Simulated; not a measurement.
## Run report: GeH3Cl, geometry relaxation

The run: geometry relaxation of GeH3Cl. Method and program: RKS PBE-D4/def2-TZVP.

The input holds or restrains some coordinates. It belongs to a series of runs on one base structure; here: pulled along the bonds that form and break, towards end B. Figures and captions count atoms from 1; the log counts them from 0 in places.

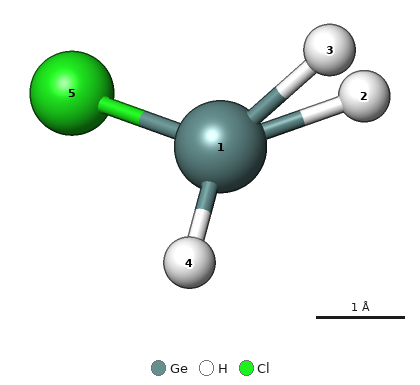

Figure 1. The starting structure (ball-and-stick view, seen at an oblique angle; atoms are numbered from 1 in the order of the input). Sticks mark near contacts. Bond lengths as drawn: Cl–Ge 2.22 Å and Ge–H 1.55 to 1.75 Å.

**Input**
```yaml
crystal:
  periodic: [false, false, false]
  atoms:
    - { symbol: Ge, position_ang: [0.0, 0.0, 0.0] }
    - { symbol: H, position_ang: [1.0763, 0.0, 1.3798] }
    - { symbol: H, position_ang: [1.6596, 0.0, 0.5553] }
    - { symbol: H, position_ang: [-0.73, 1.2648, -0.5162] }
    - { symbol: Cl, position_ang: [-1.0456, -1.8115, -0.7393] }
basis:
  gaussian: { orbitals: def2-TZVP }
hamiltonian:
  xc: pbe
  dispersion: d4
relax:
  f_tol: 0.15
  max_steps: 25
  restrain:
    - { distance: [1, 2], at: 0.66, k: 30.0 }
    - { distance: [0, 1], at: 2.75, k: 30.0 }
    - { distance: [0, 2], at: 2.75, k: 30.0 }
```

Machine: 2 threads of Arm Neoverse V2, 24 GiB of memory available, shared host.

Run as:
```bash
dft run input.yaml --threads 2 --pin off --max-ram 3072MiB --backend cpu --events-out ev --progress --plain --runs-dir out
```

**What the program printed**
```
The last accepted step is kept in [file] (removed where the run ends without a failure and the disk answers)
Engine: dft, aarch64-unknown-linux-gnu
Functional definition: PBE
  parameter kappa = 0.804
  parameter beta = 0.06672455060314922
  exchange = pbe_x(kappa = kappa, mu = beta*pi^2/3)
  correlation = pbe_c(beta = beta)
746 factors; their error is unknown
mean field evaluation 1: about -69072.3988 eV, gradient 2.6e1 eV
mean field evaluation 2: about -69071.6580 eV, gradient 3.7e1 eV
mean field evaluation 4: about -69073.2898 eV, gradient 1.7e0 eV
mean field evaluation 8: about -69073.2871 eV, gradient 5.8e-2 eV
mean field evaluation 16: about -69073.2871 eV, gradient 4.7e-5 eV
mean field -69073.28710768 eV, -2538.3964816517 hartree, gradient 4.7e-5 eV, S^2 0.000000; 1 other end points of the search recorded, 0 dependent functions left out
the calculation of the forces begins
reference -69073.28713979 eV, -2538.3964828318 hartree; 26, 26 occupied and 77, 77 virtual orbitals, 746 factors
relax step   1: F+E_penalty+E_count = -69073.36380364 eV  Δ(F+E_penalty+E_count) = +0.000e0 eV  max|allowed force component| = 2.744e0 eV/Å  E_restraint = 31.83804111 eV  max|allowed force component, restraints' pulls added| = 4.571e1 eV/Å  Δτ_max = 0.0000 Å  (50 SCF iters, accepted)
  distance H 1 - H 2 = 1.0100 Å
  distance Ge 0 - H 1 = 1.7499 Å
  distance Ge 0 - H 2 = 1.7500 Å
these checks for a lower state are left out or cut short: starts, cluster_reference, orbital_swaps, neighbouring_geometries, increment
746 factors; their error is unknown
mean field -69072.38373785 eV, -2538.3632834226 hartree, gradient 1.4e-5 eV, S^2 0.000000; 0 other end points of the search recorded, 0 dependent functions left out
[... from here on the field's lines of each further geometry are left out, up to the last ...]
relax step   2: F+E_penalty+E_count = -69072.48803205 eV  Δ(F+E_penalty+E_count) = +8.758e-1 eV  max|allowed force component| = 2.728e0 eV/Å  E_restraint = 17.10478487 eV  max|allowed force component, restraints' pulls added| = 3.140e1 eV/Å  Δτ_max = 0.1950 Å  (37 SCF iters, accepted)
relax step   3: F+E_penalty+E_count = -69071.66626820 eV  Δ(F+E_penalty+E_count) = +8.218e-1 eV  max|allowed force component| = 2.453e0 eV/Å  E_restraint = 6.58435623 eV  max|allowed force component, restraints' pulls added| = 1.862e1 eV/Å  Δτ_max = 0.1950 Å  (93 SCF iters, accepted)
relax step   4: F+E_penalty+E_count = -69072.98837478 eV  Δ(F+E_penalty+E_count) = -1.322e0 eV  max|allowed force component| = 4.695e0 eV/Å  E_restraint = 0.80104834 eV  max|allowed force component, restraints' pulls added| = 5.278e0 eV/Å  Δτ_max = 0.1949 Å  (52 SCF iters, accepted)
relax step   5: F+E_penalty+E_count = -69074.28634697 eV  Δ(F+E_penalty+E_count) = -1.298e0 eV  max|allowed force component| = 3.124e0 eV/Å  E_restraint = 0.00153432 eV  max|allowed force component, restraints' pulls added| = 2.858e0 eV/Å  Δτ_max = 0.1951 Å  (35 SCF iters, accepted)
relax step   6: F+E_penalty+E_count = -69075.12588786 eV  Δ(F+E_penalty+E_count) = -8.395e-1 eV  max|allowed force component| = 1.673e0 eV/Å  E_restraint = 0.03725754 eV  max|allowed force component, restraints' pulls added| = 2.024e0 eV/Å  Δτ_max = 0.1945 Å  (30 SCF iters, accepted)
relax step   7: F+E_penalty+E_count = -69075.53015379 eV  Δ(F+E_penalty+E_count) = -4.043e-1 eV  max|allowed force component| = 1.322e0 eV/Å  E_restraint = 0.04390500 eV  max|allowed force component, restraints' pulls added| = 6.135e-1 eV/Å  Δτ_max = 0.1951 Å  (30 SCF iters, accepted)
relax step   8: F+E_penalty+E_count = -69075.68211210 eV  Δ(F+E_penalty+E_count) = -1.520e-1 eV  max|allowed force component| = 1.343e0 eV/Å  E_restraint = 0.04286701 eV  max|allowed force component, restraints' pulls added| = 4.878e-1 eV/Å  Δτ_max = 0.1950 Å  (28 SCF iters, accepted)
relax step   9: F+E_penalty+E_count = -69075.69700584 eV  Δ(F+E_penalty+E_count) = -1.489e-2 eV  max|allowed force component| = 1.389e0 eV/Å  E_restraint = 0.04300643 eV  max|allowed force component, restraints' pulls added| = 2.072e-1 eV/Å  Δτ_max = 0.0522 Å  (29 SCF iters, accepted)
relax step  10: F+E_penalty+E_count = -69075.70645780 eV  Δ(F+E_penalty+E_count) = -9.452e-3 eV  max|allowed force component| = 1.453e0 eV/Å  E_restraint = 0.04053363 eV  max|allowed force component, restraints' pulls added| = 1.225e-1 eV/Å  Δτ_max = 0.0708 Å  (27 SCF iters, accepted)
relax step  11: F+E_penalty+E_count = -69075.71288474 eV  Δ(F+E_penalty+E_count) = -6.427e-3 eV  max|allowed force component| = 1.456e0 eV/Å  E_restraint = 0.04196865 eV  max|allowed force component, restraints' pulls added| = 1.640e-1 eV/Å  Δτ_max = 0.0267 Å  (29 SCF iters, accepted)
relax step  12: F+E_penalty+E_count = -69075.76318281 eV  Δ(F+E_penalty+E_count) = -5.030e-2 eV  max|allowed force component| = 1.581e0 eV/Å  E_restraint = 0.04278317 eV  max|allowed force component, restraints' pulls added| = 5.971e-1 eV/Å  Δτ_max = 0.2000 Å  (32 SCF iters, accepted)
relax step  13: F+E_penalty+E_count = -69075.81050294 eV  Δ(F+E_penalty+E_count) = -4.732e-2 eV  max|allowed force component| = 1.427e0 eV/Å  E_restraint = 0.06336887 eV  max|allowed force component, restraints' pulls added| = 9.956e-1 eV/Å  Δτ_max = 0.1952 Å  (31 SCF iters, accepted)
relax step  14: F+E_penalty+E_count = -69075.90237627 eV  Δ(F+E_penalty+E_count) = -9.187e-2 eV  max|allowed force component| = 1.123e0 eV/Å  E_restraint = 0.05127614 eV  max|allowed force component, restraints' pulls added| = 4.163e-1 eV/Å  Δτ_max = 0.1992 Å  (28 SCF iters, accepted)
relax step  15: F+E_penalty+E_count = -69075.97388057 eV  Δ(F+E_penalty+E_count) = -7.150e-2 eV  max|allowed force component| = 1.122e0 eV/Å  E_restraint = 0.05350720 eV  max|allowed force component, restraints' pulls added| = 4.016e-1 eV/Å  Δτ_max = 0.1987 Å  (31 SCF iters, accepted)
relax step  16: F+E_penalty+E_count = -69076.01533174 eV  Δ(F+E_penalty+E_count) = -4.145e-2 eV  max|allowed force component| = 1.204e0 eV/Å  E_restraint = 0.05053420 eV  max|allowed force component, restraints' pulls added| = 2.286e-1 eV/Å  Δτ_max = 0.2000 Å  (31 SCF iters, accepted)
relax step  17: F+E_penalty+E_count = -69076.01701967 eV  Δ(F+E_penalty+E_count) = -1.688e-3 eV  max|allowed force component| = 1.240e0 eV/Å  E_restraint = 0.04840513 eV  max|allowed force component, restraints' pulls added| = 1.466e-1 eV/Å  Δτ_max = 0.0446 Å  (27 SCF iters, accepted)
relax step  18: F+E_penalty+E_count = -69076.01580373 eV  Δ(F+E_penalty+E_count) = +1.216e-3 eV  max|allowed force component| = 1.278e0 eV/Å  E_restraint = 0.04715162 eV  max|allowed force component, restraints' pulls added| = 5.019e-1 eV/Å  Δτ_max = 0.1943 Å  (28 SCF iters, accepted)
relax step  19: F+E_penalty+E_count = -69076.01563394 eV  Δ(F+E_penalty+E_count) = +1.698e-4 eV  max|allowed force component| = 1.228e0 eV/Å  E_restraint = 0.04636956 eV  max|allowed force component, restraints' pulls added| = 2.088e-1 eV/Å  Δτ_max = 0.0620 Å  (27 SCF iters, accepted)
the calculation of the forces begins
reference -69075.93746014 eV, -2538.4938803080 hartree; 26, 26 occupied and 77, 77 virtual orbitals, 746 factors
relax step  20: F+E_penalty+E_count = -69076.02002699 eV  Δ(F+E_penalty+E_count) = -4.393e-3 eV  max|allowed force component| = 1.265e0 eV/Å  E_restraint = 0.04497310 eV  max|allowed force component, restraints' pulls added| = 1.042e-2 eV/Å  Δτ_max = 0.0368 Å  (27 SCF iters, accepted)
  distance H 1 - H 2 = 0.7147 Å
  distance Ge 0 - H 1 = 2.7489 Å
  distance Ge 0 - H 2 = 2.7489 Å
746 factors; their error is unknown
mean field evaluation 192: about -69075.9374 eV, gradient 1.6e-3 eV
```

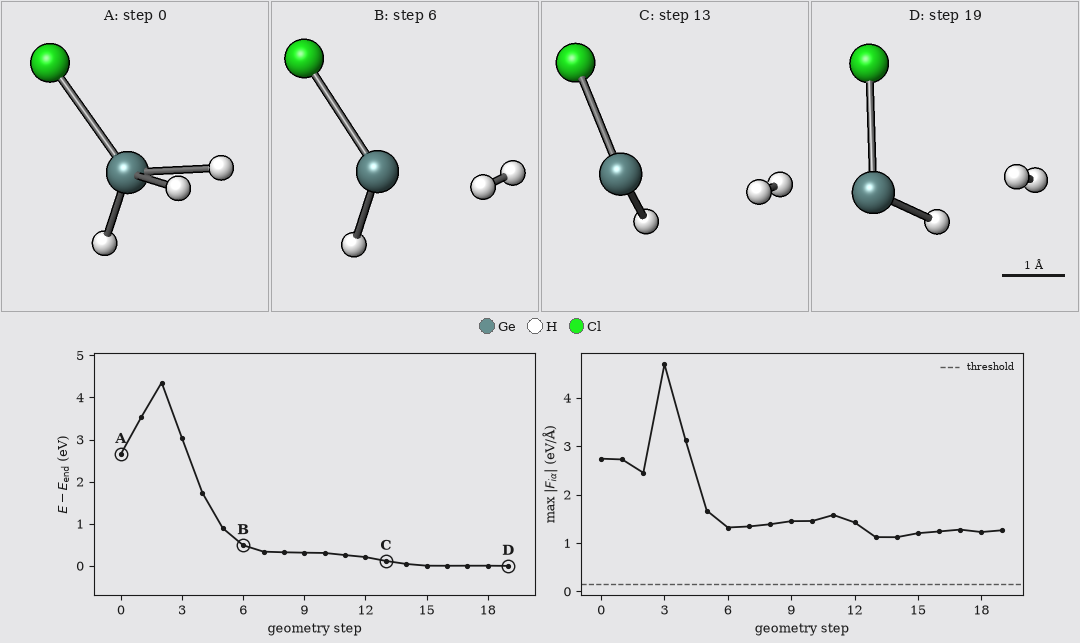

Figure 2. Frames of the restrained relaxation (ball-and-stick view, seen at a tilt) above the curves, on which the letters mark them (the first geometry is step 0 here and step 1 in the log).

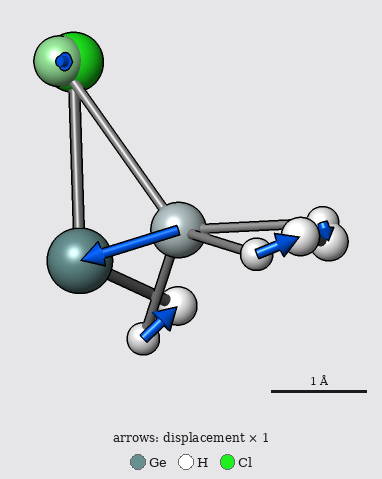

Figure 3. Start (faint) and end (solid) with the displacements as blue arrows, at true length (ball-and-stick view, seen at a tilt). The two geometries are laid on each other by the best rigid fit. After 19 geometry steps the energy has fallen by 2.656 eV. The largest force component goes from 2.7 to 1.3 eV/Å. The atom that moves furthest after the best rigid fit is Ge1 (1.09 Å). By element the largest moves are Ge 1.09 Å, H 0.51 Å, Cl 0.22 Å. Distances before and after: Ge1–H2 1.750 → 2.749 Å, H2–H3 1.010 → 0.715 Å, Ge1–H4 1.549 → 1.620 Å, Ge1–Cl5 2.218 → 2.208 Å. New bonds form: H2–H3 (1.01 → 0.71 Å). Bonds break: Ge1–H2 (1.75 → 2.75 Å), Ge1–H3 (1.75 → 2.75 Å). Among the angles that change: H4–Ge1–Cl5 109.5° → 93.9°. (Atoms are counted from 1 in the order of the input.)

```
mean field -69075.93742682 eV, -2538.4938790834 hartree, gradient 2.5e-5 eV, S^2 0.000000; 1 other end points of the search recorded, 0 dependent functions left out
the calculation of the forces begins
reference -69075.93746014 eV, -2538.4938803080 hartree; 26, 26 occupied and 77, 77 virtual orbitals, 746 factors
Total energy: -69076.02006031 eV, -2538.4969158084 hartree
Atom 0 at     0.041454     0.022307    -1.102043 Å, force     0.029881     0.010370     0.055423 eV/Å
Atom 1 at     1.177586     0.187166     1.395704 Å, force    -1.264995     0.753298     0.731323 eV/Å
Atom 2 at     1.722047    -0.139243     1.067276 Å, force     1.234980    -0.749269    -0.781483 eV/Å
Atom 3 at    -0.739934     1.067736    -0.143156 Å, force     0.007378    -0.006131    -0.003704 eV/Å
Atom 4 at    -1.240853    -1.684666    -0.538181 Å, force    -0.007244    -0.008268    -0.001560 eV/Å
Dipole moment:     0.271166     0.277038    -0.042893 e Å
```

**Trajectory as extended XYZ (Å, eV, eV/Å), 20 frames, from step=1 to step=20**
```
5
Properties=species:S:1:pos:R:3:forces:R:3 step=1 energy=-69073.36380
Ge    0.0000    0.0000    0.0000    1.1959  -0.2791   0.8450
H     1.0763    0.0000    1.3798   -2.5852  -0.0666   0.9187
H     1.6596    0.0000    0.5553    0.0041  -0.0668  -2.7435
H    -0.7300    1.2648   -0.5162    0.5963  -0.1929   0.4219
Cl   -1.0456   -1.8115   -0.7393    0.7889   0.6055   0.5580
5
Properties=species:S:1:pos:R:3:forces:R:3 step=2 energy=-69072.48803
Ge   -0.1592   -0.0019   -0.1126    2.7279  -0.7879   1.9257
H     1.1640   -0.0004    1.4291   -1.6333  -0.0285  -0.6844
H     1.7353   -0.0004    0.6215   -1.1914  -0.0287  -1.3120
H    -0.7328    1.2720   -0.5181   -0.0847   1.2758  -0.0585
Cl   -1.0470   -1.8159   -0.7403    0.1815  -0.4308   0.1292
5
Properties=species:S:1:pos:R:3:forces:R:3 step=3 energy=-69071.66627
Ge   -0.3181   -0.0114   -0.2251    2.4525  -0.4470   1.5636
H     1.2755   -0.0001    1.4492   -0.4628  -0.0087  -1.0932
H     1.7913   -0.0001    0.7200   -1.2542  -0.0134  -0.0718
H    -0.7380    1.2932   -0.5218   -0.3001   2.4522  -0.1408
Cl   -1.0503   -1.8282   -0.7426   -0.4354  -1.9831  -0.2578
5
Properties=species:S:1:pos:R:3:forces:R:3 step=4 energy=-69072.98838
Ge   -0.4738   -0.0208   -0.3419    4.6952  -0.1899   3.1104
H     1.4069    0.0021    1.4517    0.5425   0.0441   0.4302
H     1.8362    0.0019    0.8438    0.5636   0.0421   0.3702
H    -0.7436    1.3565   -0.5228   -2.9145   3.9724  -1.9490
Cl   -1.0653   -1.8865   -0.7512   -2.8869  -3.8687  -1.9617
5
Properties=species:S:1:pos:R:3:forces:R:3 step=5 energy=-69074.28635
Ge   -0.4776   -0.0422   -0.3535    2.7729   0.4646   1.7698
H     1.5484    0.0052    1.5069   -1.7515   0.0318   3.1242
H     1.9367    0.0050    0.9609    2.3605   0.0278  -2.6787
H    -0.8701    1.4784   -0.6076   -1.7032   0.7017  -1.1078
Cl   -1.1770   -1.9931   -0.8270   -1.6787  -1.2259  -1.1075
5
Properties=species:S:1:pos:R:3:forces:R:3 step=6 energy=-69075.12589
Ge   -0.3936   -0.0327   -0.3141    1.2234   0.3979   0.6768
H     1.6228   -0.0007    1.5814   -0.7530   0.0277   1.6729
H     2.0342   -0.0036    1.0103    1.3258   0.0110  -1.2418
H    -1.0312    1.4442   -0.7111   -0.9106  -0.3952  -0.5587
Cl   -1.2720   -1.9539   -0.8869   -0.8855  -0.0414  -0.5493
5
Properties=species:S:1:pos:R:3:forces:R:3 step=7 energy=-69075.53015
Ge   -0.3052   -0.0100   -0.2778   -0.0297   0.1829  -0.1583
H     1.6834   -0.0012    1.6318   -0.5032   0.0260   1.3219
H     2.1057   -0.0083    1.0569    1.0813  -0.0027  -0.8722
H    -1.1661    1.3298   -0.7934   -0.2717  -0.6135  -0.1427
Cl   -1.3575   -1.8570   -0.9379   -0.2768   0.4074  -0.1486
5
Properties=species:S:1:pos:R:3:forces:R:3 step=8 energy=-69075.68211
Ge   -0.2345    0.0112   -0.2596   -0.8058   0.0728  -0.6474
H     1.7348    0.0019    1.6705   -0.5398   0.0226   1.3433
H     2.1625   -0.0061    1.1006    1.1021  -0.0101  -0.8891
H    -1.2689    1.1747   -0.8517    0.1736  -0.3425   0.1311
Cl   -1.4336   -1.7284   -0.9803    0.0698   0.2571   0.0621
5
Properties=species:S:1:pos:R:3:forces:R:3 step=9 energy=-69075.69701
Ge   -0.2205    0.0094   -0.2663   -0.7202  -0.0004  -0.6086
H     1.7418    0.0124    1.6768   -0.5869   0.0403   1.3889
H     2.1720   -0.0030    1.1107    1.1386  -0.0249  -0.9334
H    -1.2765    1.1232   -0.8488    0.1151  -0.0908   0.1017
Cl   -1.4565   -1.6887   -0.9928    0.0534   0.0758   0.0514
5
Properties=species:S:1:pos:R:3:forces:R:3 step=10 energy=-69075.70646
Ge   -0.1867    0.0043   -0.3283   -0.4814  -0.0325  -0.5586
H     1.7182    0.0155    1.6715   -0.6957   0.0414   1.4526
H     2.1642    0.0016    1.1200    1.2027  -0.0229  -0.9798
H    -1.2719    1.1172   -0.8095   -0.0083   0.0082   0.0599
Cl   -1.4635   -1.6853   -0.9741   -0.0173   0.0058   0.0258
5
Properties=species:S:1:pos:R:3:forces:R:3 step=11 energy=-69075.71289
Ge   -0.1723   -0.0041   -0.3492   -0.4621  -0.0470  -0.5723
H     1.7137    0.0349    1.6721   -0.7234   0.1059   1.4564
H     2.1638   -0.0065    1.1257    1.2063  -0.0820  -0.9849
H    -1.2708    1.1096   -0.7910   -0.0068   0.0319   0.0698
Cl   -1.4741   -1.6807   -0.9779   -0.0140  -0.0088   0.0311
5
Properties=species:S:1:pos:R:3:forces:R:3 step=12 energy=-69075.76318
Ge   -0.0743   -0.0746   -0.5086   -0.5398  -0.0998  -0.6390
H     1.6510    0.0643    1.6560   -1.1151   0.0806   1.5807
H     2.1414    0.0471    1.1511    1.4091  -0.0287  -1.1673
H    -1.2085    1.0978   -0.6492    0.1285  -0.0768   0.1314
Cl   -1.5494   -1.6813   -0.9697    0.1173   0.1246   0.0942
5
Properties=species:S:1:pos:R:3:forces:R:3 step=13 energy=-69075.81050
Ge    0.0219   -0.1393   -0.6657   -1.0627   0.0884  -0.4623
H     1.5757    0.0998    1.6315   -1.3081   0.0670   1.4272
H     2.1044    0.0907    1.1642    1.4265  -0.0165  -1.1397
H    -1.1339    1.0706   -0.5001    0.5657  -0.3696   0.0675
Cl   -1.6077   -1.6685   -0.9503    0.3786   0.2308   0.1073
5
Properties=species:S:1:pos:R:3:forces:R:3 step=14 energy=-69075.90238
Ge    0.0481   -0.1569   -0.7596   -0.5512  -0.1377  -0.3650
H     1.4803    0.1835    1.5788   -1.0899   0.2934   1.0507
H     2.0360    0.0633    1.1437    1.1230  -0.2492  -0.8376
H    -1.0029    1.0336   -0.3547    0.2215  -0.1328   0.0652
Cl   -1.6013   -1.6702   -0.9286    0.2966   0.2263   0.0867
5
Properties=species:S:1:pos:R:3:forces:R:3 step=15 energy=-69075.97388
Ge    0.0717   -0.1508   -0.8905   -0.2598  -0.0094  -0.1534
H     1.3690    0.2238    1.5183   -1.1215   0.3860   0.8690
H     1.9402    0.0445    1.1208    1.0852  -0.3714  -0.7761
H    -0.8647    1.0030   -0.2153    0.1494  -0.1064   0.0121
Cl   -1.5559   -1.6673   -0.8537    0.1467   0.1012   0.0483
5
Properties=species:S:1:pos:R:3:forces:R:3 step=16 energy=-69076.01533
Ge    0.0628   -0.0761   -1.0252   -0.0270   0.0803   0.0147
H     1.2453    0.2287    1.4437   -1.2044   0.5493   0.7417
H     1.8145   -0.0305    1.0915    1.1596  -0.5622  -0.7544
H    -0.7415    1.0143   -0.1233    0.0506  -0.0855  -0.0371
Cl   -1.4208   -1.6830   -0.7071    0.0212   0.0181   0.0351
5
Properties=species:S:1:pos:R:3:forces:R:3 step=17 energy=-69076.01702
Ge    0.0579   -0.0589   -1.0425    0.0137   0.0913   0.0195
H     1.2300    0.2260    1.4319   -1.2401   0.6012   0.7480
H     1.7942   -0.0490    1.0859    1.1981  -0.6147  -0.7713
H    -0.7332    1.0204   -0.1192    0.0341  -0.0685  -0.0320
Cl   -1.3886   -1.6851   -0.6764   -0.0059  -0.0093   0.0358
5
Properties=species:S:1:pos:R:3:forces:R:3 step=18 energy=-69076.01580
Ge    0.0578    0.0215   -1.1181   -0.2132  -0.0824   0.2428
H     1.1681    0.1762    1.3973   -1.2783   0.6522   0.7116
H     1.7330   -0.1131    1.0668    1.2546  -0.6532  -0.7648
H    -0.7397    1.0404   -0.1341    0.1094   0.0166  -0.0978
Cl   -1.2588   -1.6717   -0.5324    0.1275   0.0667  -0.0919
5
Properties=species:S:1:pos:R:3:forces:R:3 step=19 energy=-69076.01563
Ge    0.0239    0.0278   -1.0990    0.0441  -0.1350   0.0113
H     1.1754    0.1914    1.3920   -1.2282   0.7633   0.7099
H     1.7151   -0.1463    1.0655    1.1958  -0.7578  -0.7649
H    -0.7248    1.0998   -0.1437   -0.0766  -0.0794   0.0462
Cl   -1.2292   -1.7194   -0.5353    0.0649   0.2088  -0.0025
5
Properties=species:S:1:pos:R:3:forces:R:3 step=20 energy=-69076.02003
Ge    0.0415    0.0223   -1.1020    0.0299   0.0104   0.0554
H     1.1776    0.1872    1.3957   -1.2650   0.7533   0.7313
H     1.7220   -0.1392    1.0673    1.2350  -0.7493  -0.7815
H    -0.7399    1.0677   -0.1432    0.0074  -0.0061  -0.0037
Cl   -1.2409   -1.6847   -0.5382   -0.0072  -0.0083  -0.0016
```

**Results in brief**

| quantity | value |
| --- | --- |
| outcome | converged under the restraints of the input |
| total energy | −69076.0201 eV |
| mean-field energy | −69075.9375 eV |
| largest force (length of the vector) at the end, held atoms and coordinates included | 1.644 eV/Å |
| wall time | 20 s (CPU time 38 s) |
| peak memory | 0.16 GiB |
